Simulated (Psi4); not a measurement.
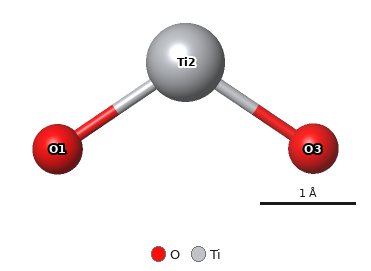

Fig. 1: The input geometry (ball-and-stick view, seen on its broad side; atoms are numbered from 1 in the order of the input). Sticks mark near contacts.

**Single-point calculation, with input and output: TiO$_{2}$ (part 1 of 2)**

System: TiO$_{2}$, multiplicity 3.
Method: OMP2/aug-cc-pVDZ, UHF (Psi4 1.11).

The geometry is that of the parent species in another charge or spin state. The geometry comes from this level: PBE0-D4/def2-TZVP.

## The program's output
```
=> Loading Basis Set <=

    Name: AUG-CC-PVDZ
    Role: ORBITAL
    Keyword: BASIS

         ---------------------------------------------------------
                                   SCF
                              UHF Reference
                        1 Threads,   1525 MiB Core
         ---------------------------------------------------------

  ==> Geometry <==

    Molecular point group: c1
    Full point group: C1

    Geometry (in Angstrom), charge = 0, multiplicity = 3:

       Center              X                  Y                   Z               Mass
    ------------   -----------------  -----------------  -----------------  -----------------
         O            0.867057300117     1.125464095353     0.312051597522    15.994914619570
         TI           0.081057300117    -0.295335904647     0.199051597522    47.947941980000
         O           -1.110042699883    -0.240135904647    -0.908748402478    15.994914619570

  Running in c1 symmetry.

  Rotational constants: A =      1.05458  B =      0.29018  C =      0.22756 [cm^-1]
  Rotational constants: A =  31615.64613  B =   8699.23450  C =   6822.09436 [MHz]
  Nuclear repulsion =  127.009919010096397

  Charge       = 0
  Multiplicity = 3
  Electrons    = 38
  Nalpha       = 20
  Nbeta        = 18

  ==> Algorithm <==

  SCF Algorithm Type is PK.
  DIIS enabled.
  MOM disabled.
  Fractional occupation disabled.
  Guess Type is SAD.
  Energy threshold   = 1.00e-09
  Density threshold  = 1.00e-08
  Integral threshold = 1.00e-12

  ==> Primary Basis <==

  Basis Set: AUG-CC-PVDZ
    Blend: AUG-CC-PVDZ
    Number of shells: 37
    Number of basis functions: 105
    Number of Cartesian functions: 119
    Spherical Harmonics?: true
    Max angular momentum: 3

  ==> Integral Setup <==

  Using in-core PK algorithm.
   Calculation information:
      Number of atoms:                   3
      Number of AO shells:              37
      Number of primitives:            228
      Number of atomic orbitals:       119
      Number of basis functions:       105

      Integral cutoff                 1.00e-12
      Number of threads:                 1

  Performing in-core PK
  Using 30974790 doubles for integral storage.
  We computed 247252 shell quartets total.
  Whereas there are 247456 unique shell quartets.

  ==> DiskJK: Disk-Based J/K Matrices <==

    J tasked:                  Yes
    K tasked:                  Yes
    wK tasked:                  No
    Memory [MiB]:             1144
    Schwarz Cutoff:          1E-12

  Minimum eigenvalue in the overlap matrix is 5.0724841176E-05.
  Reciprocal condition number of the overlap matrix is 9.4416710777E-06.
    Using symmetric orthogonalization.

  ==> Pre-Iterations <==

  SCF Guess: Superposition of Atomic Densities via on-the-fly atomic UHF (no occupation information).

   -------------------------
    Irrep   Nso     Nmo
   -------------------------
     A        105     105
   -------------------------
    Total     105     105
   -------------------------

  ==> Iterations <==

                        Total Energy        Delta E     RMS |[F,P]|

   @UHF iter SAD:  -996.47834985619670   -9.96478e+02   0.00000e+00
   @UHF iter   1:  -997.72323382169623   -1.24488e+00   8.21498e-03 ADIIS/DIIS
   @UHF iter   2:  -997.39038478140048    3.32849e-01   1.33870e-02 ADIIS/DIIS
   @UHF iter   3:  -998.07647318102181   -6.86088e-01   1.07434e-03 ADIIS/DIIS
   @UHF iter   4:  -998.08845162729517   -1.19784e-02   6.31188e-04 ADIIS/DIIS
   @UHF iter   5:  -998.09561389218732   -7.16226e-03   3.78584e-04 ADIIS/DIIS
   @UHF iter   6:  -998.10216042979607   -6.54654e-03   2.41503e-04 ADIIS/DIIS
   @UHF iter   7:  -998.10514655564998   -2.98613e-03   1.61966e-04 ADIIS/DIIS
   @UHF iter   8:  -998.10696763335727   -1.82108e-03   9.76971e-05 DIIS
   @UHF iter   9:  -998.10779782696761   -8.30194e-04   6.22084e-05 DIIS
   @UHF iter  10:  -998.10808555633332   -2.87729e-04   4.68335e-05 DIIS
   @UHF iter  11:  -998.10820466328778   -1.19107e-04   3.47152e-05 DIIS
   @UHF iter  12:  -998.10831465464094   -1.09991e-04   2.01705e-05 DIIS
   @UHF iter  13:  -998.10835557009750   -4.09155e-05   9.56516e-06 DIIS
   @UHF iter  14:  -998.10836298270942   -7.41261e-06   6.95044e-06 DIIS
   @UHF iter  15:  -998.10836439819491   -1.41549e-06   5.79293e-06 DIIS
   @UHF iter  16:  -998.10836721232226   -2.81413e-06   5.75910e-06 DIIS
   @UHF iter  17:  -998.10836937759689   -2.16527e-06   5.58649e-06 DIIS
   @UHF iter  18:  -998.10837361229596   -4.23470e-06   5.40497e-06 DIIS
   @UHF iter  19:  -998.10838150041513   -7.88812e-06   5.27997e-06 DIIS
   @UHF iter  20:  -998.10839479480319   -1.32944e-05   4.90487e-06 DIIS
   @UHF iter  21:  -998.10842426299280   -2.94682e-05   4.09025e-06 DIIS
   @UHF iter  22:  -998.10842467972270   -4.16730e-07   3.63749e-06 DIIS
   @UHF iter  23:  -998.10844108595063   -1.64062e-05   8.33547e-06 DIIS
   @UHF iter  24:  -998.10844170555572   -6.19605e-07   2.29267e-06 DIIS
   @UHF iter  25:  -998.10844230314501   -5.97589e-07   3.17565e-06 DIIS
   @UHF iter  26:  -998.10844230704242   -3.89741e-09   2.69179e-06 DIIS
   @UHF iter  27:  -998.10844244072791   -1.33685e-07   1.58634e-06 DIIS
   @UHF iter  28:  -998.10844248157093   -4.08430e-08   9.38627e-07 DIIS
   @UHF iter  29:  -998.10844252029369   -3.87228e-08   7.97372e-07 DIIS
   @UHF iter  30:  -998.10844255082554   -3.05319e-08   4.42999e-07 DIIS
   @UHF iter  31:  -998.10844255707912   -6.25357e-09   2.40926e-07 DIIS
   @UHF iter  32:  -998.10844256224368   -5.16457e-09   1.40277e-07 DIIS
   @UHF iter  33:  -998.10844256377698   -1.53329e-09   2.12067e-08 DIIS
   @UHF iter  34:  -998.10844256386861   -9.16316e-11   1.47542e-08 DIIS
   @UHF iter  35:  -998.10844256388555   -1.69393e-11   1.12816e-08 DIIS
   @UHF iter  36:  -998.10844256390635   -2.08047e-11   8.39605e-09 DIIS
  Energy and wave function converged.

  ==> Post-Iterations <==

   @Spin Contamination Metric:   2.615986940E-01
   @S^2 Expected:                2.000000000E+00
   @S^2 Observed:                2.261598694E+00
   @S   Expected:                1.000000000E+00
   @S   Observed:                1.000000000E+00

    Orbital Energies [Eh]
    ---------------------

    Alpha Occupied:

       1A   -183.285165     2A    -21.453447     3A    -20.566242
       4A    -20.566142     5A    -17.826739     6A    -17.817337
       7A    -17.817300     8A     -2.903706     9A     -1.856065
      10A     -1.844337    11A     -1.838844    12A     -1.261045
      13A     -1.238237    14A     -0.615859    15A     -0.552839
      16A     -0.537696    17A     -0.520809    18A     -0.515641
      19A     -0.505161    20A     -0.321536

    Alpha Virtual:

      21A     -0.017788    22A      0.014240    23A      0.022263
      24A      0.027750    25A      0.032396    26A      0.050511
      27A      0.055818    28A      0.056603    29A      0.057441
      30A      0.060028    31A      0.064447    32A      0.088578
      33A      0.117889    34A      0.145179    35A      0.146780
      36A      0.155133    37A      0.175445    38A      0.195541
      39A      0.206702    40A      0.238740    41A      0.244922
      42A      0.249834    43A      0.257937    44A      0.283848
      45A      0.289412    46A      0.295237    47A      0.303311
      48A      0.309696    49A      0.320674    50A      0.329871
      51A      0.332182    52A      0.340601    53A      0.344819
      54A      0.401661    55A      0.434160    56A      0.449820
      57A      0.469848    58A      0.498080    59A      0.510596
      60A      0.663786    61A      0.690328    62A      0.820732
      63A      0.933767    64A      0.969411    65A      0.979637
      66A      1.015527    67A      1.097002    68A      1.107202
      69A      1.113766    70A      1.131959    71A      1.143230
      72A      1.175081    73A      1.220414    74A      1.226097
      75A      1.269952    76A      1.285793    77A      1.322125
      78A      1.445064    79A      1.491062    80A      1.505448
      81A      1.521481    82A      1.523242    83A      1.653505
      84A      1.723120    85A      1.794283    86A      1.905986
      87A      2.013502    88A      2.101106    89A      2.104718
      90A      2.198201    91A      2.330391    92A      2.491954
      93A      2.513941    94A      2.798274    95A      2.915141
      96A      3.610469    97A      3.639051    98A      3.646128
      99A      3.659920   100A      3.693775   101A      3.728179
     102A      3.743266   103A      3.755779   104A      4.037613
     105A      4.110426

    Beta Occupied:

       1A   -183.283356     2A    -21.445857     3A    -20.535001
       4A    -20.534922     5A    -17.818152     6A    -17.815272
       7A    -17.806850     8A     -2.879363     9A     -1.863477
      10A     -1.829248    11A     -1.760672    12A     -1.139286
      13A     -1.115762    14A     -0.501746    15A     -0.478572
      16A     -0.471565    17A     -0.467025    18A     -0.360709

    Beta Virtual:

      19A     -0.023093    20A      0.017066    21A      0.017889
      22A      0.025457    23A      0.031853    24A      0.035465
      25A      0.054253    26A      0.054880    27A      0.057606
      28A      0.059722    29A      0.062737    30A      0.074542
      31A      0.103293    32A      0.104482    33A      0.146308
      34A      0.151976    35A      0.154163    36A      0.163733
      37A      0.183343    38A      0.194501    39A      0.242070
      40A      0.247387    41A      0.248117    42A      0.263313
      43A      0.288415    44A      0.296938    45A      0.297609
      46A      0.305857    47A      0.312539    48A      0.313604
      49A      0.331046    50A      0.335338    51A      0.337333
      52A      0.354637    53A      0.395753    54A      0.403017
      55A      0.437447    56A      0.460929    57A      0.485491
      58A      0.509006    59A      0.523016    60A      0.698022
      61A      0.714568    62A      0.872732    63A      0.939240
      64A      0.983839    65A      0.984160    66A      1.033062
      67A      1.113446    68A      1.123654    69A      1.136181
      70A      1.147567    71A      1.159246    72A      1.200716
      73A      1.231950    74A      1.235597    75A      1.299290
      76A      1.326536    77A      1.340335    78A      1.464940
      79A      1.536537    80A      1.539902    81A      1.551990
      82A      1.605428    83A      1.652442    84A      1.768530
      85A      1.826445    86A      1.920152    87A      2.031440
      88A      2.128183    89A      2.146284    90A      2.231479
      91A      2.339104    92A      2.502121    93A      2.526908
      94A      2.813960    95A      2.933363    96A      3.679785
      97A      3.713183    98A      3.720554    99A      3.730790
     100A      3.747448   101A      3.759440   102A      3.759802
     103A      3.818582   104A      4.066832   105A      4.146122

    Final Occupation by Irrep:
              A
    DOCC [    18 ]
    SOCC [     2 ]
    NA   [    20 ]
    NB   [    18 ]

  @UHF Final Energy:  -998.10844256390635

   => Energetics <=

    Nuclear Repulsion Energy =            127.0099190100963966
    One-Electron Energy =               -1624.2857596558301339
    Two-Electron Energy =                 499.1673980818274003
    Total Energy =                       -998.1084425639063511

  UHF NO Occupations:
  HONO-2 :   18  A 1.8654884
  HONO-1 :   19  A 1.0000000
  HONO-0 :   20  A 1.0000000
  LUNO+0 :   21  A 0.1345116
  LUNO+1 :   22  A 0.0012303
  LUNO+2 :   23  A 0.0010409
  LUNO+3 :   24  A 0.0007490

Computation Completed

Properties will be evaluated at   0.000000,   0.000000,   0.000000 [a0]

Properties computed using the SCF density matrix

 Multipole Moments:

 ------------------------------------------------------------------------------------
     Multipole            Electronic (a.u.)      Nuclear  (a.u.)        Total (a.u.)
 ------------------------------------------------------------------------------------

 L = 1.  Multiply by 2.5417464519 to convert [e a0] to [Debye]
 Dipole X            :          0.8479869           -0.3035327            0.5444542
 Dipole Y            :         -3.0866674            1.1059350           -1.9807324
 Dipole Z            :          2.0811160           -0.7453822            1.3357337
 Magnitude           :                                                    2.4502889

 ------------------------------------------------------------------------------------

	total time  =         66 seconds =       1.10 minutes
  Constructing Basis Sets for DFOCC...

   => Loading Basis Set <=

    Name: (AUG-CC-PVDZ AUX)
    Role: JKFIT
    Keyword: DF_BASIS_SCF

   => Loading Basis Set <=

    Name: (AUG-CC-PVDZ AUX)
    Role: RIFIT
    Keyword: DF_BASIS_CC
```

Timing: the Psi4 run behind this (3 atoms in its input) needed 3.7 min (wall time) on one thread of AMD EPYC 7R43 (Zen 3). The host was shared, so the time is rough.
